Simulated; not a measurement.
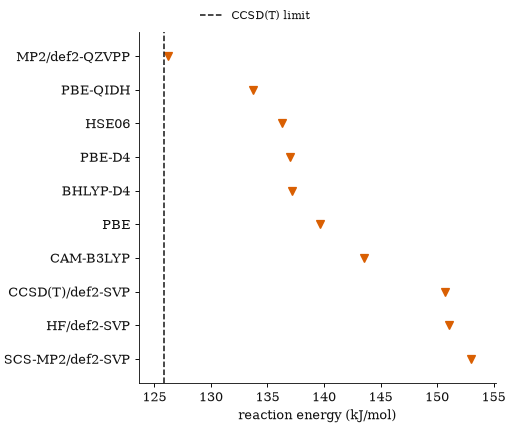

Electronic reaction energy of ScNH₃OF ([NH2][Sc]([OH])[F]) + NH₃ (N) → ScN₂H₅O ([NH2][Sc]([NH2])[OH]) + HF (F) (SMILES in brackets) at several levels (functionals in def2-TZVPP unless a basis is named), isolated molecules at PBE0-D4 triple-zeta geometries, minima by their frequencies, no zero-point or thermal terms. The line is frozen-core CCSD(T) at the basis limit (MP2 extrapolated from triple and quadruple zeta, plus CCSD(T) less MP2 in a smaller set). PBE-QIDH holds a correlation term that converges slowly with the basis, so part of the distance to the limit is basis error. No dispersion term is added to PBE-QIDH, HSE06, PBE and CAM-B3LYP. The distance of MP2/def2-QZVPP, CCSD(T)/def2-SVP, HF/def2-SVP and SCS-MP2/def2-SVP to the limit includes basis error.

Question: What range do the values span, the line included?

Answer: From 125.8 kJ/mol (CCSD(T) limit) to 153.0 kJ/mol (SCS-MP2/def2-SVP).

Question: Give the values.

Answer:
```csv
level,kJ/mol,less CCSD(T) limit
MP2/def2-QZVPP,126.2,0.4
PBE-QIDH,133.7,7.9
HSE06,136.3,10.5
PBE-D4,137.0,11.1
BHLYP-D4,137.2,11.4
PBE,139.7,13.9
CAM-B3LYP,143.5,17.7
CCSD(T)/def2-SVP,150.7,24.9
HF/def2-SVP,151.0,25.2
SCS-MP2/def2-SVP,153.0,27.2
CCSD(T) limit,125.8,0.0
```

Known limits of this run: no scalar relativity up to krypton; outer-core shells are correlated without core-valence functions, which makes the correlated values less sure.
